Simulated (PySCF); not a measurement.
**KOH (SMILES [OH][K]): wB97M-V/def2-TZVPPD**

What is the energy change on altering one bond length of KOH at wB97M-V/def2-TZVPPD? Input form: a Python script.

Program for the calculation: PySCF 2.14.0.

9 further runs of the same task are left out: 4 that didn't finish, 5 set aside as unsound or not needed.

**1. The molecule**

KOH has 3 atoms, charge 0, and is taken as a singlet. SMILES: `[OH][K]`. Geometry: relaxed at PBE0-D4/def2-TZVP.

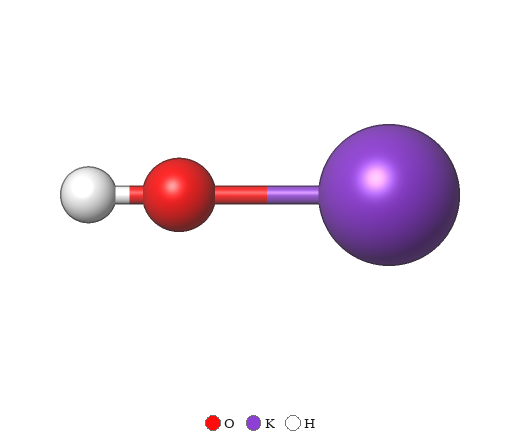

Viewed from a chosen angle; oxygen red, potassium purple, hydrogen white.

**2. A single-point energy at wB97M-V/def2-TZVPPD**

Input file run.py:

```python
from pyscf import gto, dft

mol = gto.M(
    atom=[
    ('O', (-0.368800, 0.046800, -0.196900)),
    ('K', (1.559600, -0.315600, 0.819400)),
    ('H', (-1.201800, 0.204000, -0.635700)),
],
    verbose=3,
    basis='def2-tzvppd',
    max_memory=1860,
    spin=0,
)

mf = dft.RKS(mol)
mf.xc = 'wb97m-v'
mf.grids.level = 5
mf.conv_tol = 1e-10
mf.nlcgrids.level = 1
mf.kernel()
if not mf.converged:
    mf = mf.newton().run(mf.mo_coeff, mf.mo_occ)

e_final = mf.e_tot
print('E(%s) = %.9f' % ('WB97M-V', e_final))
```

Command:

```sh
OMP_NUM_THREADS=1 python run.py
```

Output:

```text
converged SCF energy = -675.754544733556
E(WB97M-V) = -675.754544734
```

Wall time 54 s (1 thread of Arm Neoverse V1, shared host); peak memory 0.51 GiB.

**3. The distorted shape, same level**

Input file input.py:

```python
from pyscf import gto, dft

mol = gto.M(
    atom=[
    ('O', (-1.332999, 0.228000, -0.705049)),
    ('K', (1.559600, -0.315600, 0.819400)),
    ('H', (-2.165999, 0.385200, -1.143849)),
],
    max_memory=1860,
    verbose=3,
    charge=0,
    basis='def2-tzvppd',
    spin=0,
)

calc0 = dft.RKS(mol)
calc0.xc = 'wb97m-v'
calc0.conv_tol = 1e-10
calc0.grids.level = 5
calc0.nlcgrids.level = 1
calc0.kernel()
if not calc0.converged:
    calc0 = calc0.newton().run(calc0.mo_coeff, calc0.mo_occ)

etot = calc0.e_tot
print('E(%s) = %.9f' % ('WB97M-V', etot))
```

Command:

```sh
OMP_NUM_THREADS=1 python input.py
```

Output:

```text
converged SCF energy = -675.700451687882
E(WB97M-V) = -675.700451688
```

Wall time 35 s (1 thread of Arm Neoverse V1, shared host); peak memory 0.5 GiB.

**4. Summary of results**

At wB97M-V/def2-TZVPPD:

```
                                                         quantity          value
                                        first shape: total energy  -675.75454 Eh
                                       first shape: dipole moment         7.40 D
                                         first shape: HOMO energy       -7.47 eV
                                         first shape: LUMO energy       -0.51 eV
                                       first shape: HOMO–LUMO gap        6.95 eV
                                    distorted shape: total energy  -675.70045 Eh
                                   distorted shape: dipole moment        13.37 D
                                     distorted shape: HOMO energy       -5.91 eV
                                     distorted shape: LUMO energy       -1.27 eV
                                   distorted shape: HOMO–LUMO gap        4.64 eV
energy change with the O1–K2 bond stretched from 2.210 to 3.315 Å       1.472 eV
```

With the O1–K2 bond stretched from 2.210 to 3.315 Å the energy rises by 1.47 eV (34 kcal/mol). The first shape isn't relaxed at this level, so the change isn't measured from a minimum.
